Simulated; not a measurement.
# SiHCl$_{2}$O$_{2}$: geometry relaxation

System: SiHCl$_{2}$O$_{2}$, multiplicity 2, SMILES [O][Si](O)(Cl)Cl.
Method: HF/3-21G, UHF.

The geometry comes from this level: PBE0-D4/def2-TZVP. Figures and captions count atoms from 1; the log counts them from 0 in places.

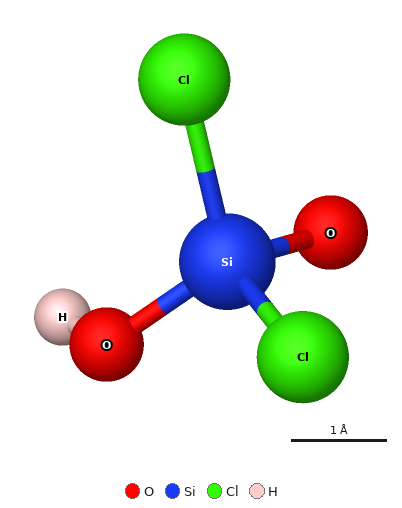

*The structure as given in the input (ball-and-stick view, seen at a tilt).*

Bond lengths as drawn: Cl–Si 2.01 to 2.03 Å, H–O 0.96 Å and O–Si 1.62 to 1.65 Å.

### Input file
```yaml
crystal:
  periodic: [false, false, false]
  atoms:
    - symbol: O
      position_ang: [-1.226100, 0.180900, 1.211600]
    - symbol: Si
      position_ang: [-0.270900, 0.041200, -0.123700]
    - symbol: O
      position_ang: [1.051900, -0.855800, 0.114900]
    - symbol: Cl
      position_ang: [-1.218400, -0.789200, -1.696000]
    - symbol: Cl
      position_ang: [0.111400, 2.012000, -0.434200]
    - symbol: H
      position_ang: [1.594100, -0.653200, 0.881200]
basis:
  gaussian:
    orbitals: 3-21G.json
magnetization:
  spin_polarized: true
  initial_magnetization: 1
hamiltonian:
  xc: hf
relax:
  f_tol: 0.002
output: {orbitals: {seedname: orbitals}}
```

Launch command:
```bash
dft run job.yaml --threads 1 --pin off --max-ram 3480MiB --events-out events.jsonl --progress --plain --runs-dir runs
```

### The program's output
```
The last accepted step is kept in runs//last_step.txt (removed where the run ends without a failure and the disk answers)
Functional definition: HF
  name "HF"
  exchange = exact_x
  correlation = 0
677 factors; integrals over basis functions are off by at most 1.2e-4 eV
mean field evaluation 1: about -36772.7073 eV, gradient 2.8e1 eV
mean field evaluation 2: about -36772.8713 eV, gradient 2.9e1 eV
mean field evaluation 4: about -36778.2019 eV, gradient 4.0e0 eV
mean field evaluation 8: about -36778.5784 eV, gradient 3.7e-1 eV
mean field evaluation 16: about -36778.5897 eV, gradient 2.6e-5 eV
mean field evaluation 32: about -36778.5265 eV, gradient 3.4e-1 eV
mean field evaluation 64: about -36767.2087 eV, gradient 3.6e1 eV
mean field evaluation 96: about -36769.0598 eV, gradient 4.2e1 eV
mean field evaluation 128: about -36778.3099 eV, gradient 5.7e-1 eV
mean field evaluation 160: about -36778.5897 eV, gradient 2.9e-5 eV
mean field -36778.58971869 eV, -1351.5882427383 hartree, gradient 5.0e-6 eV, S^2 0.753818; 3 other end points of the search recorded, 0 dependent functions left out
the calculation of the forces begins
reference -36778.58971869 eV, -1351.5882427383 hartree; 33, 32 occupied and 26, 27 virtual orbitals, 677 factors
relax step   1: F+E_penalty+E_count = -36778.58971869 eV  Δ(F+E_penalty+E_count) = +0.000e0 eV  max|allowed force component| = 2.141e0 eV/Å  Δτ_max = 0.0000 Å  (217 SCF iters, accepted)
these checks for a lower state are left out or cut short: starts, cluster_reference, orbital_swaps, neighbouring_geometries, increment
677 factors; integrals over basis functions are off by at most 1.2e-4 eV
mean field -36778.90601970 eV, -1351.5998665862 hartree, gradient 7.0e-6 eV, S^2 0.754280; 0 other end points of the search recorded, 0 dependent functions left out
[... from here on the field's lines of each further geometry are left out, up to the last ...]
relax step   2: F+E_penalty+E_count = -36778.90601970 eV  Δ(F+E_penalty+E_count) = -3.163e-1 eV  max|allowed force component| = 1.393e0 eV/Å  Δτ_max = 0.1203 Å  (66 SCF iters, accepted)
relax step   3: F+E_penalty+E_count = -36778.94365219 eV  Δ(F+E_penalty+E_count) = -3.763e-2 eV  max|allowed force component| = 4.924e-1 eV/Å  Δτ_max = 0.0350 Å  (66 SCF iters, accepted)
relax step   4: F+E_penalty+E_count = -36778.95922695 eV  Δ(F+E_penalty+E_count) = -1.557e-2 eV  max|allowed force component| = 3.414e-1 eV/Å  Δτ_max = 0.0355 Å  (70 SCF iters, accepted)
relax step   5: F+E_penalty+E_count = -36778.94423212 eV  Δ(F+E_penalty+E_count) = +1.499e-2 eV  max|allowed force component| = 6.792e-1 eV/Å  Δτ_max = 0.0556 Å  (66 SCF iters, rejected (line search))
relax step   6: F+E_penalty+E_count = -36778.96905089 eV  Δ(F+E_penalty+E_count) = -9.824e-3 eV  max|allowed force component| = 1.077e-1 eV/Å  Δτ_max = 0.0274 Å  (65 SCF iters, accepted)
relax step   7: F+E_penalty+E_count = -36778.97216251 eV  Δ(F+E_penalty+E_count) = -3.112e-3 eV  max|allowed force component| = 5.532e-2 eV/Å  Δτ_max = 0.0397 Å  (63 SCF iters, accepted)
relax step   8: F+E_penalty+E_count = -36778.97239772 eV  Δ(F+E_penalty+E_count) = -2.352e-4 eV  max|allowed force component| = 6.250e-2 eV/Å  Δτ_max = 0.0138 Å  (65 SCF iters, accepted)
relax step   9: F+E_penalty+E_count = -36778.97292177 eV  Δ(F+E_penalty+E_count) = -5.241e-4 eV  max|allowed force component| = 4.240e-2 eV/Å  Δτ_max = 0.0140 Å  (68 SCF iters, accepted)
relax step  10: F+E_penalty+E_count = -36778.97302460 eV  Δ(F+E_penalty+E_count) = -1.028e-4 eV  max|allowed force component| = 1.025e-2 eV/Å  Δτ_max = 0.0088 Å  (67 SCF iters, accepted)
relax step  11: F+E_penalty+E_count = -36778.97303999 eV  Δ(F+E_penalty+E_count) = -1.539e-5 eV  max|allowed force component| = 5.198e-3 eV/Å  Δτ_max = 0.0060 Å  (67 SCF iters, accepted)
the calculation of the forces begins
reference -36778.97304055 eV, -1351.6023295570 hartree; 33, 32 occupied and 26, 27 virtual orbitals, 677 factors
relax step  12: F+E_penalty+E_count = -36778.97304055 eV  Δ(F+E_penalty+E_count) = -5.629e-7 eV  max|allowed force component| = 1.498e-3 eV/Å  Δτ_max = 0.0003 Å  (64 SCF iters, accepted)
677 factors; integrals over basis functions are off by at most 1.3e-4 eV
mean field evaluation 320: about -36778.9730 eV, gradient 4.1e-7 eV
mean field evaluation 352: about -36778.8579 eV, gradient 4.3e-1 eV
mean field evaluation 384: about -36770.1374 eV, gradient 1.6e1 eV
mean field evaluation 416: about -36778.7240 eV, gradient 4.3e-1 eV
```

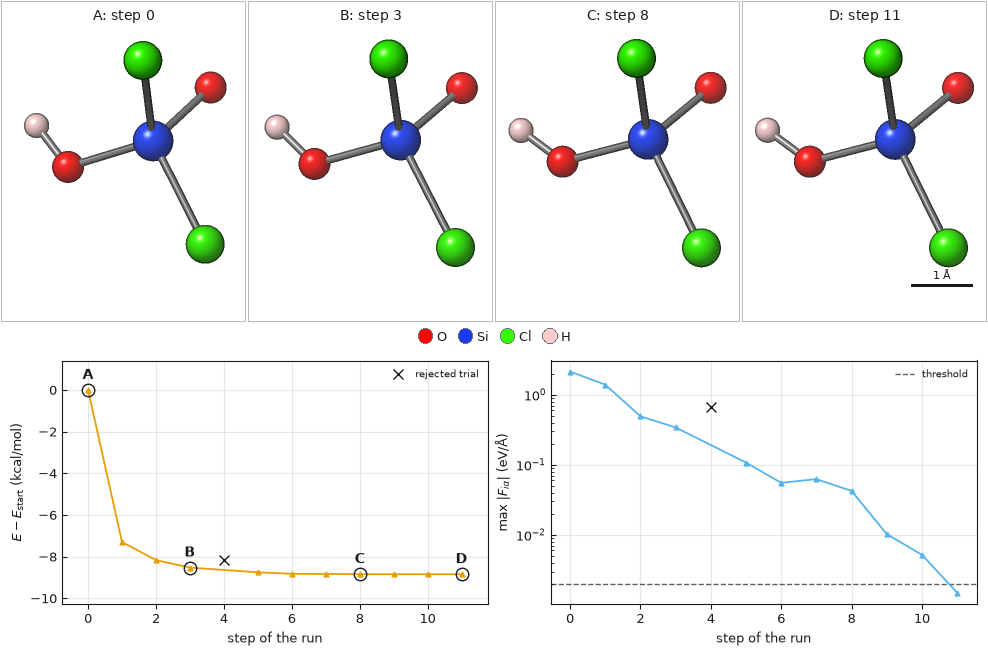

*Frames of the relaxation (ball-and-stick view, seen at a tilt) above the curves, on which the letters mark them (the first geometry is step 0 here and step 1 in the log).*

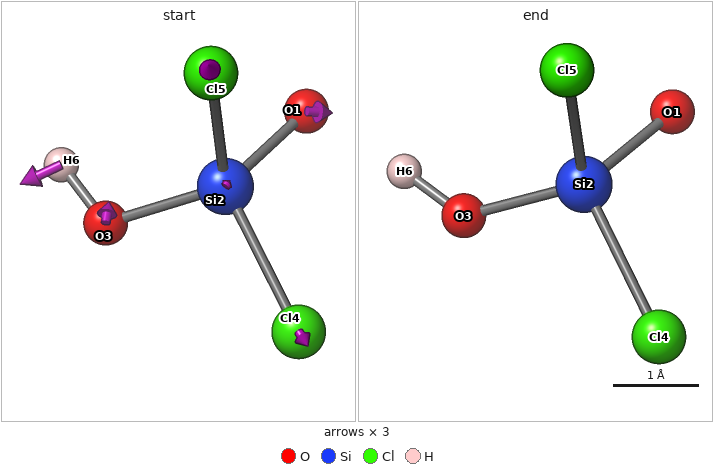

*Before (left) and after (right) the relaxation, at one scale (ball-and-stick view, seen at a tilt). The pink arrows give the displacements, magnified 3 times.*

The energy falls by 8.84 kcal/mol in 11 geometry steps. The largest force component goes from 2.1 to 0.0015 eV/Å. The line search rejected the trial step at point 4 (counted from 0) and went back. The largest move after the best rigid fit is that of H6, 0.19 Å. Largest moves by element: H 0.19 Å, O 0.12 Å, Cl 0.11 Å, Si 0.03 Å. Distances before and after: Si2–Cl5 2.031 → 2.130 Å, Si2–Cl4 2.015 → 2.109 Å, O1–Si2 1.648 → 1.713 Å, Si2–O3 1.616 → 1.622 Å. Among the angles that change: Si2–O3–H6 117.6° → 133.8°, O1–Si2–Cl5 98.7° → 102.4°, O3–Si2–Cl4 105.7° → 107.8°. (Atoms are counted from 1 in the order of the input.)

```
mean field -36778.97304055 eV, -1351.6023295570 hartree, gradient 5.0e-7 eV, S^2 0.754469; 4 other end points of the search recorded, 0 dependent functions left out
the calculation of the forces begins
reference -36778.97304055 eV, -1351.6023295570 hartree; 33, 32 occupied and 26, 27 virtual orbitals, 677 factors
Total energy: -36778.97304055 eV, -1351.6023295570 hartree
Atom 0 at    -1.336854     0.148745     1.251800 Å, force     0.000068     0.000227     0.000000 eV/Å
Atom 1 at    -0.288755     0.055206    -0.099500 Å, force    -0.000329    -0.001498     0.000451 eV/Å
Atom 2 at     1.041631    -0.819927     0.209289 Å, force     0.001331     0.000782     0.001235 eV/Å
Atom 3 at    -1.258410    -0.808202    -1.761587 Å, force     0.000098     0.000107    -0.000144 eV/Å
Atom 4 at     0.132524     2.105077    -0.496554 Å, force     0.000289     0.000599    -0.000121 eV/Å
Atom 5 at     1.751863    -0.744999     0.850353 Å, force    -0.001457    -0.000217    -0.001421 eV/Å
Dipole moment:     0.511747    -0.178371     0.449506 e Å
```

### Trajectory as extended XYZ (Å, eV, eV/Å), 12 frames, from step=1 to step=12
```
6
Properties=species:S:1:pos:R:3:forces:R:3 step=1 energy=-36778.58972
O    -1.2261    0.1809    1.2116   -1.4656  -0.0712   2.1413
Si   -0.2709    0.0412   -0.1237    0.6757  -0.6651  -0.7937
O     1.0519   -0.8558    0.1149    0.6448  -0.1042   0.6315
Cl   -1.2184   -0.7892   -1.6960   -1.1088  -0.8468  -1.6711
Cl    0.1114    2.0120   -0.4342    0.5511   2.1202  -0.4563
H     1.5941   -0.6532    0.8812    0.7028  -0.4330   0.1483
6
Properties=species:S:1:pos:R:3:forces:R:3 step=2 energy=-36778.90602
O    -1.2626    0.1278    1.2478   -0.6120   0.0423   0.8550
Si   -0.2761    0.0395   -0.1125    0.2522   0.1417  -1.3930
O     1.0726   -0.8461    0.1455    0.0263   0.2834   0.4468
Cl   -1.2938   -0.8287   -1.7643    0.1541   0.1986   0.2309
Cl    0.1611    2.1153   -0.4709   -0.1025  -0.3471   0.0083
H     1.6409   -0.6719    0.9082    0.2819  -0.3188  -0.1480
6
Properties=species:S:1:pos:R:3:forces:R:3 step=3 energy=-36778.94365
O    -1.2843    0.1295    1.2625   -0.1203  -0.0212   0.2016
Si   -0.2774    0.0367   -0.1111    0.1470   0.0121  -0.4924
O     1.0764   -0.8478    0.1629   -0.2050   0.3736   0.3268
Cl   -1.2889   -0.7963   -1.7713    0.0858   0.0260   0.1188
Cl    0.1431    2.0991   -0.4961   -0.0232  -0.1490   0.0356
H     1.6731   -0.6853    0.9070    0.1157  -0.2414  -0.1904
6
Properties=species:S:1:pos:R:3:forces:R:3 step=4 energy=-36778.95923
O    -1.3028    0.1278    1.2676    0.1316   0.0118  -0.1603
Si   -0.2801    0.0517   -0.1126    0.0178  -0.1663   0.1149
O     1.0636   -0.8402    0.1735   -0.1051   0.3414   0.2679
Cl   -1.2738   -0.7976   -1.7638   -0.0133  -0.0154  -0.0309
Cl    0.1387    2.1023   -0.5039    0.0001  -0.0102   0.0215
H     1.6966   -0.7080    0.8930   -0.0310  -0.1613  -0.2132
6
Properties=species:S:1:pos:R:3:forces:R:3 step=5 energy=-36778.94423 accepted=F
O    -1.2992    0.1459    1.2853   -0.1360  -0.1188  -0.0649
Si   -0.3136    0.0291   -0.1092    0.6792   0.2410   0.0129
O     1.0688   -0.7852    0.1797   -0.5948  -0.1813  -0.2636
Cl   -1.2725   -0.8019   -1.7924   -0.0295  -0.0490   0.1385
Cl    0.1510    2.0747   -0.4967   -0.1528   0.0822  -0.0357
H     1.7075   -0.7267    0.8871    0.2339   0.0258   0.2128
6
Properties=species:S:1:pos:R:3:forces:R:3 step=6 energy=-36778.96905
O    -1.3082    0.1334    1.2646    0.0268   0.0062  -0.0791
Si   -0.2865    0.0520   -0.1110    0.0912  -0.0510   0.0965
O     1.0575   -0.8216    0.1853   -0.0957   0.1077   0.0719
Cl   -1.2705   -0.8013   -1.7661   -0.0117  -0.0196  -0.0169
Cl    0.1365    2.1013   -0.5029   -0.0217   0.0179   0.0012
H     1.7131   -0.7278    0.8838    0.0110  -0.0613  -0.0736
6
Properties=species:S:1:pos:R:3:forces:R:3 step=7 energy=-36778.97216
O    -1.3187    0.1511    1.2543   -0.0160  -0.0114   0.0283
Si   -0.2818    0.0600   -0.1048   -0.0114  -0.0545  -0.0144
O     1.0512   -0.8184    0.1940   -0.0029   0.0553   0.0369
Cl   -1.2569   -0.8096   -1.7594   -0.0100   0.0030  -0.0177
Cl    0.1165    2.1125   -0.4996    0.0311   0.0196  -0.0126
H     1.7317   -0.7597    0.8693    0.0092  -0.0121  -0.0206
6
Properties=species:S:1:pos:R:3:forces:R:3 step=8 energy=-36778.97240
O    -1.3259    0.1396    1.2570    0.0038   0.0271  -0.0043
Si   -0.2848    0.0603   -0.1011   -0.0016   0.0467  -0.0239
O     1.0499   -0.8098    0.2006    0.0081  -0.0097   0.0018
Cl   -1.2588   -0.8045   -1.7594   -0.0065  -0.0099  -0.0115
Cl    0.1232    2.1139   -0.5103   -0.0147  -0.0625   0.0372
H     1.7385   -0.7635    0.8670    0.0109   0.0083   0.0008
6
Properties=species:S:1:pos:R:3:forces:R:3 step=9 energy=-36778.97292
O    -1.3302    0.1481    1.2539    0.0008   0.0003  -0.0046
Si   -0.2866    0.0578   -0.1014   -0.0172   0.0061  -0.0012
O     1.0457   -0.8153    0.2030   -0.0216  -0.0091  -0.0218
Cl   -1.2574   -0.8097   -1.7605   -0.0047   0.0046  -0.0037
Cl    0.1271    2.1091   -0.4992    0.0002  -0.0060   0.0000
H     1.7433   -0.7541    0.8579    0.0424   0.0042   0.0312
6
Properties=species:S:1:pos:R:3:forces:R:3 step=10 energy=-36778.97302
O    -1.3338    0.1483    1.2528   -0.0028   0.0011   0.0009
Si   -0.2879    0.0562   -0.1003   -0.0055   0.0018  -0.0030
O     1.0431   -0.8183    0.2070   -0.0010  -0.0032  -0.0036
Cl   -1.2581   -0.8084   -1.7614   -0.0015   0.0012  -0.0010
Cl    0.1302    2.1066   -0.4979    0.0005  -0.0020   0.0006
H     1.7485   -0.7484    0.8536    0.0102   0.0010   0.0061
6
Properties=species:S:1:pos:R:3:forces:R:3 step=11 energy=-36778.97304
O    -1.3369    0.1489    1.2519   -0.0003  -0.0005  -0.0005
Si   -0.2888    0.0551   -0.0995   -0.0003  -0.0002   0.0010
O     1.0415   -0.8200    0.2095    0.0050  -0.0001   0.0034
Cl   -1.2584   -0.8081   -1.7618    0.0003   0.0000   0.0008
Cl    0.1324    2.1050   -0.4965    0.0005   0.0010  -0.0004
H     1.7521   -0.7450    0.8502   -0.0052  -0.0001  -0.0042
6
Properties=species:S:1:pos:R:3:forces:R:3 step=12 energy=-36778.97304
O    -1.3369    0.1487    1.2518    0.0001   0.0002   0.0000
Si   -0.2888    0.0552   -0.0995   -0.0003  -0.0015   0.0005
O     1.0416   -0.8199    0.2093    0.0013   0.0008   0.0012
Cl   -1.2584   -0.8082   -1.7616    0.0001   0.0001  -0.0001
Cl    0.1325    2.1051   -0.4966    0.0003   0.0006  -0.0001
H     1.7519   -0.7450    0.8504   -0.0015  -0.0002  -0.0014
```

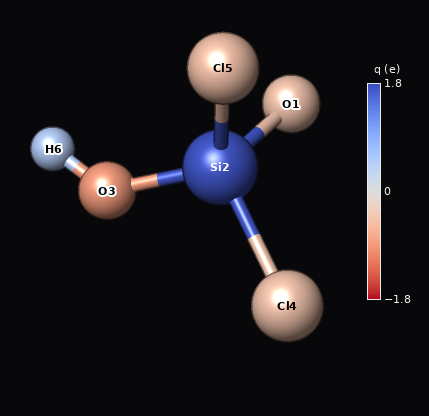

*Mulliken charges, as the colour of each atom (ball-and-stick view, seen at a tilt; atoms are numbered from 1 in the order of the input; Mulliken charges depend strongly on the basis).*

By element: O −0.87 to −0.42, Si +1.71, Cl −0.46 to −0.43 and H +0.47 e.

### Key numbers

| quantity | value |
| --- | --- |
| outcome | converged |
| total energy | −1351.602330 hartree |
| basis functions | 59 |
| largest force | 0.002 eV/Å |
| ⟨S²⟩ | 0.754 |
| SCF solution under orbital rotations | stable |
| HOMO (either spin) | −13.20 eV |
| LUMO (either spin) | 0.87 eV |
| dipole moment | 3.38 D |
| hardware | 1 thread of Arm Neoverse V2, 24 GiB of memory available, shared host |
| wall time | 23 s |
| peak memory | 0.17 GiB |
